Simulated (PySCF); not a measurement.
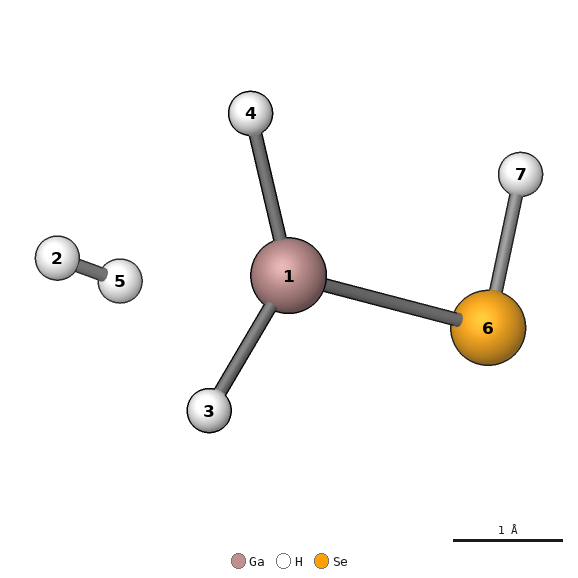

The atoms are numbered. The geometry was computed by an optimisation with PBE0-D4/def2-TZVP. No frequency run is at hand to confirm it as a minimum.

**What is the geometry at Ga1?**

Ga1 has 3 neighbours (H3 at 1.56, H4 at 1.56, Se6 at 2.33 Å); the arrangement is trigonal planar.

**Describe the coordination of atom 6.**

Se6 has 2 neighbours (Ga1 at 2.33, H7 at 1.47 Å); the arrangement is bent.

Cost: the PBE0-D4/def2-TZVP run behind this (7 atoms in its input) needed 3.7 min of wall time on 4 threads of Intel Xeon at 2.5 GHz. The host was shared, so the time is rough.
